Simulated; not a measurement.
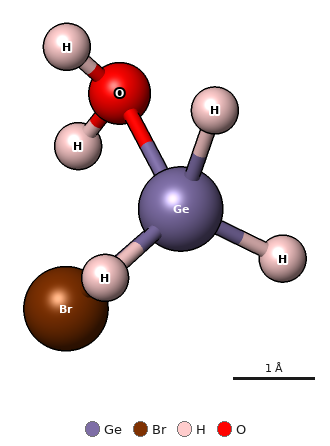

The starting structure (ball-and-stick view, seen at a tilt). Sticks mark near contacts. Bond lengths as drawn: Br–Ge 2.83 Å, Ge–H 1.53 to 1.57 Å, Ge–O 2.07 Å and H–O 0.98 to 1.03 Å.

**GeH$_{5}$BrO: molecular dynamics (part 1 of 4)**

The run: molecular dynamics of GeH$_{5}$BrO. Method and program: RKS PBE-D4/def2-mTZVP.

It belongs to a series of runs on one base structure; here: dynamics from the highest image of the converged band.

## Input
```yaml
crystal:
  periodic: [false, false, false]
  atoms:
    - { symbol: Ge, position_ang: [-0.714748, 0.332333, -0.390075] }
    - { symbol: Br, position_ang: [0.965463, -1.820541, -1.130881] }
    - { symbol: H, position_ang: [-0.212183, 0.925824, -1.720135] }
    - { symbol: H, position_ang: [-1.127027, 1.551555, 0.503964] }
    - { symbol: H, position_ang: [-1.864929, -0.683954, -0.380063] }
    - { symbol: H, position_ang: [1.135268, -0.837789, 0.641488] }
    - { symbol: O, position_ang: [0.605267, -0.108163, 1.147914] }
    - { symbol: H, position_ang: [1.212789, 0.640734, 1.327889] }
basis:
  gaussian: { orbitals: def2-mTZVP }
hamiltonian:
  xc: pbe
  dispersion: d4
md:
  timestep: 0.5
  n_steps: 200
  ensemble: nve
  temperature: 100.0
  initial_velocities: maxwell_boltzmann
  seed: 6629
```

Hardware: 2 threads of Arm Neoverse V2, 24 GiB of memory available, shared host.

Launched with:
```bash
dft run input.yaml --threads 2 --pin off --max-ram 3072MiB --backend cpu --events-out ev --progress --plain --runs-dir out
```

## Log
```
Engine: dft, aarch64-unknown-linux-gnu
Functional definition: PBE
  parameter kappa = 0.804
  parameter beta = 0.06672455060314922
  exchange = pbe_x(kappa = kappa, mu = beta*pi^2/3)
  correlation = pbe_c(beta = beta)
1081 factors; their error is unknown
mean field evaluation 1: about -128667.2158 eV, gradient 5.9e1 eV
mean field evaluation 2: about -128644.3829 eV, gradient 1.2e2 eV
mean field evaluation 4: about -128672.0511 eV, gradient 1.0e1 eV
mean field evaluation 8: about -128672.2730 eV, gradient 1.3e-1 eV
mean field evaluation 16: about -128672.2305 eV, gradient 1.2e-4 eV
mean field -128672.23050959 eV, -4728.6172540570 hartree, gradient 3.2e-5 eV, S^2 0.000000; 0 other end points of the search recorded, 0 dependent functions left out
the calculation of the forces begins
reference -128672.23054744 eV, -4728.6172554480 hartree; 40, 40 occupied and 71, 71 virtual orbitals, 1081 factors
md step     0: t =     0.00 fs  T =   100.0 K  F+E_penalty+E_count = -128672.37828877 eV  E_kin = 0.077556 eV  conserved = -128672.30073277 eV  (28 SCF iters)
these checks for a lower state are left out or cut short: starts, cluster_reference, orbital_swaps, neighbouring_geometries, increment
1081 factors; their error is unknown
mean field -128672.22936486 eV, -4728.6172119890 hartree, gradient 2.0e-5 eV, S^2 0.000000; 0 other end points of the search recorded, 0 dependent functions left out
the calculation of the forces begins
reference -128672.22940270 eV, -4728.6172133795 hartree; 40, 40 occupied and 71, 71 virtual orbitals, 1081 factors
md step     1: t =     0.50 fs  T =    98.5 K  F+E_penalty+E_count = -128672.37710684 eV  E_kin = 0.076381 eV  conserved = -128672.30072582 eV  (31 SCF iters)
[... from here on the SCF iterations and repeated set-up lines of each step are left out, up to the last step ...]
md step     2: t =     1.00 fs  T =    94.2 K  F+E_penalty+E_count = -128672.37373707 eV  E_kin = 0.073043 eV  conserved = -128672.30069419 eV  (30 SCF iters)
md step     3: t =     1.50 fs  T =    87.7 K  F+E_penalty+E_count = -128672.36869939 eV  E_kin = 0.068055 eV  conserved = -128672.30064444 eV  (31 SCF iters)
md step     4: t =     2.00 fs  T =    80.2 K  F+E_penalty+E_count = -128672.36279306 eV  E_kin = 0.062205 eV  conserved = -128672.30058825 eV  (31 SCF iters)
md step     5: t =     2.50 fs  T =    72.7 K  F+E_penalty+E_count = -128672.35691340 eV  E_kin = 0.056375 eV  conserved = -128672.30053863 eV  (32 SCF iters)
md step     6: t =     3.00 fs  T =    66.2 K  F+E_penalty+E_count = -128672.35184845 eV  E_kin = 0.051343 eV  conserved = -128672.30050581 eV  (31 SCF iters)
md step     7: t =     3.50 fs  T =    61.4 K  F+E_penalty+E_count = -128672.34811997 eV  E_kin = 0.047626 eV  conserved = -128672.30049441 eV  (23 SCF iters)
md step     8: t =     4.00 fs  T =    58.6 K  F+E_penalty+E_count = -128672.34591269 eV  E_kin = 0.045410 eV  conserved = -128672.30050274 eV  (24 SCF iters)
md step     9: t =     4.50 fs  T =    57.5 K  F+E_penalty+E_count = -128672.34510001 eV  E_kin = 0.044575 eV  conserved = -128672.30052462 eV  (24 SCF iters)
md step    10: t =     5.00 fs  T =    57.7 K  F+E_penalty+E_count = -128672.34533872 eV  E_kin = 0.044786 eV  conserved = -128672.30055252 eV  (31 SCF iters)
md step    11: t =     5.50 fs  T =    58.8 K  F+E_penalty+E_count = -128672.34618727 eV  E_kin = 0.045607 eV  conserved = -128672.30057980 eV  (32 SCF iters)
md step    12: t =     6.00 fs  T =    60.1 K  F+E_penalty+E_count = -128672.34720896 eV  E_kin = 0.046607 eV  conserved = -128672.30060232 eV  (31 SCF iters)
md step    13: t =     6.50 fs  T =    61.1 K  F+E_penalty+E_count = -128672.34803695 eV  E_kin = 0.047418 eV  conserved = -128672.30061867 eV  (32 SCF iters)
md step    14: t =     7.00 fs  T =    61.6 K  F+E_penalty+E_count = -128672.34839915 eV  E_kin = 0.047770 eV  conserved = -128672.30062875 eV  (32 SCF iters)
md step    15: t =     7.50 fs  T =    61.2 K  F+E_penalty+E_count = -128672.34811828 eV  E_kin = 0.047485 eV  conserved = -128672.30063349 eV  (30 SCF iters)
md step    16: t =     8.00 fs  T =    59.9 K  F+E_penalty+E_count = -128672.34710181 eV  E_kin = 0.046469 eV  conserved = -128672.30063319 eV  (31 SCF iters)
md step    17: t =     8.50 fs  T =    57.6 K  F+E_penalty+E_count = -128672.34533838 eV  E_kin = 0.044711 eV  conserved = -128672.30062762 eV  (32 SCF iters)
md step    18: t =     9.00 fs  T =    54.5 K  F+E_penalty+E_count = -128672.34290290 eV  E_kin = 0.042287 eV  conserved = -128672.30061631 eV  (29 SCF iters)
md step    19: t =     9.50 fs  T =    50.8 K  F+E_penalty+E_count = -128672.33996355 eV  E_kin = 0.039364 eV  conserved = -128672.30059965 eV  (31 SCF iters)
md step    20: t =    10.00 fs  T =    46.7 K  F+E_penalty+E_count = -128672.33677576 eV  E_kin = 0.036196 eV  conserved = -128672.30057959 eV  (31 SCF iters)
md step    21: t =    10.50 fs  T =    42.7 K  F+E_penalty+E_count = -128672.33365137 eV  E_kin = 0.033092 eV  conserved = -128672.30055955 eV  (31 SCF iters)
md step    22: t =    11.00 fs  T =    39.1 K  F+E_penalty+E_count = -128672.33090344 eV  E_kin = 0.030360 eV  conserved = -128672.30054358 eV  (32 SCF iters)
md step    23: t =    11.50 fs  T =    36.4 K  F+E_penalty+E_count = -128672.32878345 eV  E_kin = 0.028249 eV  conserved = -128672.30053448 eV  (32 SCF iters)
md step    24: t =    12.00 fs  T =    34.7 K  F+E_penalty+E_count = -128672.32743801 eV  E_kin = 0.026906 eV  conserved = -128672.30053229 eV  (32 SCF iters)
md step    25: t =    12.50 fs  T =    34.0 K  F+E_penalty+E_count = -128672.32690594 eV  E_kin = 0.026371 eV  conserved = -128672.30053475 eV  (31 SCF iters)
md step    26: t =    13.00 fs  T =    34.3 K  F+E_penalty+E_count = -128672.32715265 eV  E_kin = 0.026614 eV  conserved = -128672.30053870 eV  (31 SCF iters)
md step    27: t =    13.50 fs  T =    35.6 K  F+E_penalty+E_count = -128672.32811688 eV  E_kin = 0.027574 eV  conserved = -128672.30054249 eV  (32 SCF iters)
md step    28: t =    14.00 fs  T =    37.6 K  F+E_penalty+E_count = -128672.32973547 eV  E_kin = 0.029188 eV  conserved = -128672.30054738 eV  (31 SCF iters)
md step    29: t =    14.50 fs  T =    40.4 K  F+E_penalty+E_count = -128672.33192653 eV  E_kin = 0.031370 eV  conserved = -128672.30055659 eV  (32 SCF iters)
md step    30: t =    15.00 fs  T =    43.8 K  F+E_penalty+E_count = -128672.33454118 eV  E_kin = 0.033968 eV  conserved = -128672.30057339 eV  (31 SCF iters)
md step    31: t =    15.50 fs  T =    47.3 K  F+E_penalty+E_count = -128672.33731558 eV  E_kin = 0.036717 eV  conserved = -128672.30059852 eV  (31 SCF iters)
md step    32: t =    16.00 fs  T =    50.6 K  F+E_penalty+E_count = -128672.33986034 eV  E_kin = 0.039231 eV  conserved = -128672.30062891 eV  (30 SCF iters)
md step    33: t =    16.50 fs  T =    52.9 K  F+E_penalty+E_count = -128672.34170778 eV  E_kin = 0.041050 eV  conserved = -128672.30065814 eV  (31 SCF iters)
md step    34: t =    17.00 fs  T =    53.8 K  F+E_penalty+E_count = -128672.34241148 eV  E_kin = 0.041733 eV  conserved = -128672.30067808 eV  (31 SCF iters)
md step    35: t =    17.50 fs  T =    52.9 K  F+E_penalty+E_count = -128672.34167131 eV  E_kin = 0.040990 eV  conserved = -128672.30068162 eV  (31 SCF iters)
md step    36: t =    18.00 fs  T =    50.0 K  F+E_penalty+E_count = -128672.33944385 eV  E_kin = 0.038779 eV  conserved = -128672.30066499 eV  (31 SCF iters)
md step    37: t =    18.50 fs  T =    45.6 K  F+E_penalty+E_count = -128672.33600081 eV  E_kin = 0.035371 eV  conserved = -128672.30062958 eV  (28 SCF iters)
md step    38: t =    19.00 fs  T =    40.4 K  F+E_penalty+E_count = -128672.33190763 eV  E_kin = 0.031326 eV  conserved = -128672.30058189 eV  (30 SCF iters)
md step    39: t =    19.50 fs  T =    35.3 K  F+E_penalty+E_count = -128672.32791842 eV  E_kin = 0.027386 eV  conserved = -128672.30053285 eV  (31 SCF iters)
md step    40: t =    20.00 fs  T =    31.3 K  F+E_penalty+E_count = -128672.32480537 eV  E_kin = 0.024311 eV  conserved = -128672.30049461 eV  (31 SCF iters)
md step    41: t =    20.50 fs  T =    29.3 K  F+E_penalty+E_count = -128672.32317018 eV  E_kin = 0.022693 eV  conserved = -128672.30047685 eV  (23 SCF iters)
md step    42: t =    21.00 fs  T =    29.4 K  F+E_penalty+E_count = -128672.32329371 eV  E_kin = 0.022810 eV  conserved = -128672.30048346 eV  (24 SCF iters)
md step    43: t =    21.50 fs  T =    31.7 K  F+E_penalty+E_count = -128672.32507306 eV  E_kin = 0.024561 eV  conserved = -128672.30051194 eV  (24 SCF iters)
md step    44: t =    22.00 fs  T =    35.5 K  F+E_penalty+E_count = -128672.32806094 eV  E_kin = 0.027507 eV  conserved = -128672.30055429 eV  (31 SCF iters)
md step    45: t =    22.50 fs  T =    40.0 K  F+E_penalty+E_count = -128672.33158919 eV  E_kin = 0.030989 eV  conserved = -128672.30060008 eV  (30 SCF iters)
md step    46: t =    23.00 fs  T =    44.2 K  F+E_penalty+E_count = -128672.33493075 eV  E_kin = 0.034291 eV  conserved = -128672.30063978 eV  (31 SCF iters)
md step    47: t =    23.50 fs  T =    47.4 K  F+E_penalty+E_count = -128672.33745073 eV  E_kin = 0.036784 eV  conserved = -128672.30066675 eV  (31 SCF iters)
md step    48: t =    24.00 fs  T =    49.0 K  F+E_penalty+E_count = -128672.33871339 eV  E_kin = 0.038036 eV  conserved = -128672.30067782 eV  (30 SCF iters)
md step    49: t =    24.50 fs  T =    48.8 K  F+E_penalty+E_count = -128672.33853298 eV  E_kin = 0.037860 eV  conserved = -128672.30067313 eV  (30 SCF iters)
md step    50: t =    25.00 fs  T =    46.8 K  F+E_penalty+E_count = -128672.33697355 eV  E_kin = 0.036319 eV  conserved = -128672.30065504 eV  (30 SCF iters)
md step    51: t =    25.50 fs  T =    43.4 K  F+E_penalty+E_count = -128672.33431170 eV  E_kin = 0.033684 eV  conserved = -128672.30062720 eV  (31 SCF iters)
md step    52: t =    26.00 fs  T =    39.2 K  F+E_penalty+E_count = -128672.33097710 eV  E_kin = 0.030383 eV  conserved = -128672.30059451 eV  (31 SCF iters)
md step    53: t =    26.50 fs  T =    34.7 K  F+E_penalty+E_count = -128672.32748041 eV  E_kin = 0.026919 eV  conserved = -128672.30056137 eV  (32 SCF iters)
md step    54: t =    27.00 fs  T =    30.7 K  F+E_penalty+E_count = -128672.32434205 eV  E_kin = 0.023810 eV  conserved = -128672.30053198 eV  (31 SCF iters)
md step    55: t =    27.50 fs  T =    27.7 K  F+E_penalty+E_count = -128672.32202666 eV  E_kin = 0.021517 eV  conserved = -128672.30050948 eV  (24 SCF iters)
md step    56: t =    28.00 fs  T =    26.3 K  F+E_penalty+E_count = -128672.32089097 eV  E_kin = 0.020395 eV  conserved = -128672.30049636 eV  (25 SCF iters)
md step    57: t =    28.50 fs  T =    26.6 K  F+E_penalty+E_count = -128672.32114414 eV  E_kin = 0.020650 eV  conserved = -128672.30049409 eV  (29 SCF iters)
md step    58: t =    29.00 fs  T =    28.8 K  F+E_penalty+E_count = -128672.32282198 eV  E_kin = 0.022319 eV  conserved = -128672.30050335 eV  (24 SCF iters)
md step    59: t =    29.50 fs  T =    32.6 K  F+E_penalty+E_count = -128672.32577580 eV  E_kin = 0.025252 eV  conserved = -128672.30052346 eV  (23 SCF iters)
md step    60: t =    30.00 fs  T =    37.6 K  F+E_penalty+E_count = -128672.32968344 eV  E_kin = 0.029132 eV  conserved = -128672.30055191 eV  (31 SCF iters)
md step    61: t =    30.50 fs  T =    43.2 K  F+E_penalty+E_count = -128672.33409040 eV  E_kin = 0.033506 eV  conserved = -128672.30058426 eV  (31 SCF iters)
md step    62: t =    31.00 fs  T =    48.8 K  F+E_penalty+E_count = -128672.33848093 eV  E_kin = 0.037866 eV  conserved = -128672.30061508 eV  (30 SCF iters)
md step    63: t =    31.50 fs  T =    53.8 K  F+E_penalty+E_count = -128672.34236509 eV  E_kin = 0.041726 eV  conserved = -128672.30063933 eV  (31 SCF iters)
md step    64: t =    32.00 fs  T =    57.6 K  F+E_penalty+E_count = -128672.34535839 eV  E_kin = 0.044704 eV  conserved = -128672.30065402 eV  (30 SCF iters)
md step    65: t =    32.50 fs  T =    60.1 K  F+E_penalty+E_count = -128672.34723132 eV  E_kin = 0.046573 eV  conserved = -128672.30065861 eV  (30 SCF iters)
md step    66: t =    33.00 fs  T =    60.9 K  F+E_penalty+E_count = -128672.34791891 eV  E_kin = 0.047264 eV  conserved = -128672.30065442 eV  (31 SCF iters)
md step    67: t =    33.50 fs  T =    60.4 K  F+E_penalty+E_count = -128672.34749682 eV  E_kin = 0.046853 eV  conserved = -128672.30064421 eV  (31 SCF iters)
md step    68: t =    34.00 fs  T =    58.7 K  F+E_penalty+E_count = -128672.34613761 eV  E_kin = 0.045507 eV  conserved = -128672.30063066 eV  (31 SCF iters)
md step    69: t =    34.50 fs  T =    56.0 K  F+E_penalty+E_count = -128672.34406626 eV  E_kin = 0.043450 eV  conserved = -128672.30061576 eV  (31 SCF iters)
md step    70: t =    35.00 fs  T =    52.8 K  F+E_penalty+E_count = -128672.34152717 eV  E_kin = 0.040927 eV  conserved = -128672.30060056 eV  (32 SCF iters)
md step    71: t =    35.50 fs  T =    49.2 K  F+E_penalty+E_count = -128672.33876720 eV  E_kin = 0.038182 eV  conserved = -128672.30058536 eV  (32 SCF iters)
md step    72: t =    36.00 fs  T =    45.7 K  F+E_penalty+E_count = -128672.33603173 eV  E_kin = 0.035462 eV  conserved = -128672.30056994 eV  (32 SCF iters)
md step    73: t =    36.50 fs  T =    42.6 K  F+E_penalty+E_count = -128672.33356644 eV  E_kin = 0.033012 eV  conserved = -128672.30055485 eV  (32 SCF iters)
md step    74: t =    37.00 fs  T =    40.1 K  F+E_penalty+E_count = -128672.33161162 eV  E_kin = 0.031070 eV  conserved = -128672.30054143 eV  (31 SCF iters)
md step    75: t =    37.50 fs  T =    38.5 K  F+E_penalty+E_count = -128672.33038165 eV  E_kin = 0.029850 eV  conserved = -128672.30053200 eV  (31 SCF iters)
md step    76: t =    38.00 fs  T =    38.0 K  F+E_penalty+E_count = -128672.33002690 eV  E_kin = 0.029497 eV  conserved = -128672.30052962 eV  (31 SCF iters)
md step    77: t =    38.50 fs  T =    38.7 K  F+E_penalty+E_count = -128672.33058607 eV  E_kin = 0.030049 eV  conserved = -128672.30053657 eV  (29 SCF iters)
md step    78: t =    39.00 fs  T =    40.5 K  F+E_penalty+E_count = -128672.33194889 eV  E_kin = 0.031396 eV  conserved = -128672.30055318 eV  (31 SCF iters)
md step    79: t =    39.50 fs  T =    42.9 K  F+E_penalty+E_count = -128672.33385029 eV  E_kin = 0.033273 eV  conserved = -128672.30057709 eV  (23 SCF iters)
md step    80: t =    40.00 fs  T =    45.5 K  F+E_penalty+E_count = -128672.33590822 eV  E_kin = 0.035305 eV  conserved = -128672.30060334 eV  (24 SCF iters)
md step    81: t =    40.50 fs  T =    47.8 K  F+E_penalty+E_count = -128672.33770078 eV  E_kin = 0.037075 eV  conserved = -128672.30062595 eV  (25 SCF iters)
md step    82: t =    41.00 fs  T =    49.3 K  F+E_penalty+E_count = -128672.33886025 eV  E_kin = 0.038221 eV  conserved = -128672.30063970 eV  (32 SCF iters)
md step    83: t =    41.50 fs  T =    49.7 K  F+E_penalty+E_count = -128672.33915585 eV  E_kin = 0.038514 eV  conserved = -128672.30064190 eV  (32 SCF iters)
md step    84: t =    42.00 fs  T =    48.9 K  F+E_penalty+E_count = -128672.33854025 eV  E_kin = 0.037908 eV  conserved = -128672.30063242 eV  (31 SCF iters)
md step    85: t =    42.50 fs  T =    47.1 K  F+E_penalty+E_count = -128672.33715145 eV  E_kin = 0.036538 eV  conserved = -128672.30061384 eV  (32 SCF iters)
md step    86: t =    43.00 fs  T =    44.7 K  F+E_penalty+E_count = -128672.33527258 eV  E_kin = 0.034682 eV  conserved = -128672.30059026 eV  (31 SCF iters)
md step    87: t =    43.50 fs  T =    42.2 K  F+E_penalty+E_count = -128672.33326668 eV  E_kin = 0.032700 eV  conserved = -128672.30056633 eV  (31 SCF iters)
md step    88: t =    44.00 fs  T =    39.9 K  F+E_penalty+E_count = -128672.33150523 eV  E_kin = 0.030960 eV  conserved = -128672.30054567 eV  (30 SCF iters)
md step    89: t =    44.50 fs  T =    38.4 K  F+E_penalty+E_count = -128672.33031060 eV  E_kin = 0.029780 eV  conserved = -128672.30053033 eV  (31 SCF iters)
md step    90: t =    45.00 fs  T =    37.9 K  F+E_penalty+E_count = -128672.32992223 eV  E_kin = 0.029401 eV  conserved = -128672.30052100 eV  (31 SCF iters)
md step    91: t =    45.50 fs  T =    38.6 K  F+E_penalty+E_count = -128672.33048596 eV  E_kin = 0.029969 eV  conserved = -128672.30051734 eV  (31 SCF iters)
md step    92: t =    46.00 fs  T =    40.7 K  F+E_penalty+E_count = -128672.33205779 eV  E_kin = 0.031539 eV  conserved = -128672.30051911 eV  (32 SCF iters)
md step    93: t =    46.50 fs  T =    43.9 K  F+E_penalty+E_count = -128672.33460667 eV  E_kin = 0.034080 eV  conserved = -128672.30052690 eV  (32 SCF iters)
md step    94: t =    47.00 fs  T =    48.3 K  F+E_penalty+E_count = -128672.33800585 eV  E_kin = 0.037464 eV  conserved = -128672.30054190 eV  (32 SCF iters)
md step    95: t =    47.50 fs  T =    53.4 K  F+E_penalty+E_count = -128672.34201510 eV  E_kin = 0.041450 eV  conserved = -128672.30056499 eV  (30 SCF iters)
md step    96: t =    48.00 fs  T =    58.9 K  F+E_penalty+E_count = -128672.34626865 eV  E_kin = 0.045673 eV  conserved = -128672.30059531 eV  (31 SCF iters)
md step    97: t =    48.50 fs  T =    64.0 K  F+E_penalty+E_count = -128672.35029183 eV  E_kin = 0.049663 eV  conserved = -128672.30062897 eV  (29 SCF iters)
md step    98: t =    49.00 fs  T =    68.2 K  F+E_penalty+E_count = -128672.35356327 eV  E_kin = 0.052904 eV  conserved = -128672.30065936 eV  (30 SCF iters)
md step    99: t =    49.50 fs  T =    70.8 K  F+E_penalty+E_count = -128672.35561912 eV  E_kin = 0.054940 eV  conserved = -128672.30067862 eV  (31 SCF iters)
md step   100: t =    50.00 fs  T =    71.6 K  F+E_penalty+E_count = -128672.35617388 eV  E_kin = 0.055493 eV  conserved = -128672.30068052 eV  (31 SCF iters)
md step   101: t =    50.50 fs  T =    70.3 K  F+E_penalty+E_count = -128672.35521688 eV  E_kin = 0.054554 eV  conserved = -128672.30066258 eV  (30 SCF iters)
md step   102: t =    51.00 fs  T =    67.6 K  F+E_penalty+E_count = -128672.35304803 eV  E_kin = 0.052420 eV  conserved = -128672.30062756 eV  (32 SCF iters)
md step   103: t =    51.50 fs  T =    64.0 K  F+E_penalty+E_count = -128672.35023241 eV  E_kin = 0.049649 eV  conserved = -128672.30058303 eV  (32 SCF iters)
md step   104: t =    52.00 fs  T =    60.5 K  F+E_penalty+E_count = -128672.34748053 eV  E_kin = 0.046941 eV  conserved = -128672.30053942 eV  (31 SCF iters)
md step   105: t =    52.50 fs  T =    58.0 K  F+E_penalty+E_count = -128672.34548471 eV  E_kin = 0.044978 eV  conserved = -128672.30050705 eV  (31 SCF iters)
md step   106: t =    53.00 fs  T =    57.1 K  F+E_penalty+E_count = -128672.34475737 eV  E_kin = 0.044264 eV  conserved = -128672.30049334 eV  (31 SCF iters)
md step   107: t =    53.50 fs  T =    58.0 K  F+E_penalty+E_count = -128672.34551641 eV  E_kin = 0.045016 eV  conserved = -128672.30050060 eV  (32 SCF iters)
```

Time and hardware: the PBE-D4/def2-mTZVP dynamics run behind this (8 atoms in its input) took 6 min on 2 threads of Arm Neoverse V2. The machine was shared with other jobs. The program was a development build.
